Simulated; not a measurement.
# Single-point calculation, with input and output: CdTe

- system: CdTe (F-43m, 2 atoms in the cell)
- method: DFT r2SCAN, scalar-relativistic, plane waves, PAW

The structure was built on a prototype by a generator; it need not be a known phase.

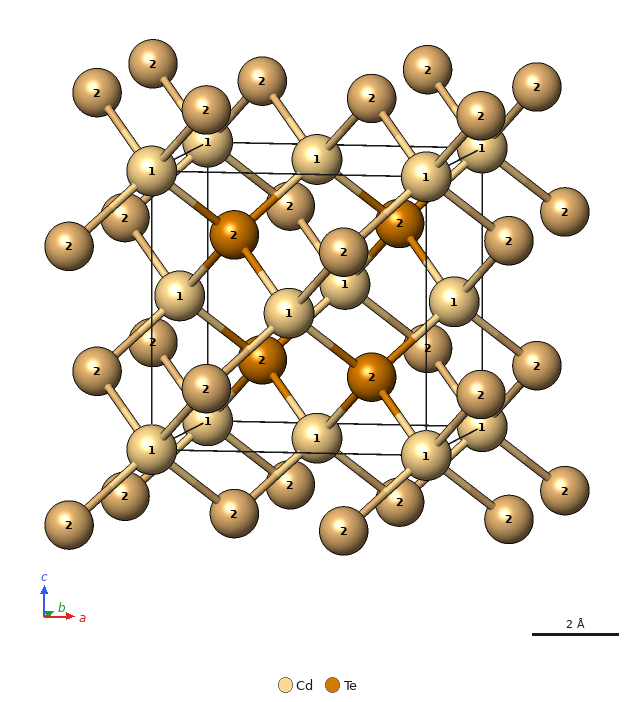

**Figure 1.** The input geometry (ball-and-stick view of the cell 4 times as large as that of the calculation, set on its symmetry axes, seen slightly off an axis; neighbours outside the cell are drawn fainter; atoms are numbered from 1 in the order of the input).

### The input
```yaml
crystal:
  lattice:
    - [0.0, 3.2787246853, 3.2787246853]
    - [3.2787246853, 0.0, 3.2787246853]
    - [3.2787246853, 3.2787246853, 0.0]
  atoms:
    - { symbol: Cd, position: [0.0, 0.0, 0.0] }
    - { symbol: Te, position: [0.25, 0.25, 0.25] }
basis:
  ecutwfc: 500
  ecutrho_ratio: 4
kpoints:
  mp_grid: { grid: [10, 10, 10] }
hamiltonian:
  x: r2scan
scf:
  occupations: { method: gaussian, width: 0.05 }
  max_iter: 60
output:
  forces: true
  stress: true
```

Machine: 4 threads of Arm Neoverse V1, 24 GiB of memory available, shared host.

Command:
```bash
dft run input.yaml --threads 4 --pin off --max-ram 7168MiB --backend cpu --events-out ev --progress --plain --runs-dir out
```

### What the program printed
```
Error: YAML parse error: error: line 15 column 3: unknown field `x`, expected one of xc, dispersion, noncollinear_xc, pseudopotentials, hubbard, deformation_potential_offset, integrals
  --> <input>:15:3
   |
13 |   mp_grid: { grid: [10, 10, 10] }
14 | hamiltonian:
15 |   x: r2scan
   |   ^ unknown field `x`, expected one of xc, dispersion, noncollinear_xc, pseudopotentials, hubbard, deformation_potential_offset, integrals
16 | scf:
17 |   occupations: { method: gaussian, width: 0.05 }
   |
```

### What the run reported

```tsv
quantity	value
outcome	refused by the program
space group (tolerance 0.01 Å)	F-43m (216)
```

### Diagnosis

The input was spoiled on purpose: a misspelt key (`hamiltonian.xc`). The program refused the input: “YAML parse error: error: line 15 column 3: unknown field `x`, expected one of xc, dispersion, noncollinear_xc, pseudopotentials, hubbard, deformation_potential_offset, integrals --> <input>:15:3 | 13 | mp_grid: { grid: [10, 10, 10] } 14 | hamiltonian: 15 | x: r2scan | ^ unknown field `x`, expected one of xc, …”

Timing: the run behind this (2 atoms in its input) lasted 0.02 s of wall time on 4 threads of Arm Neoverse V1. The machine was shared with other jobs. The program was a development build.
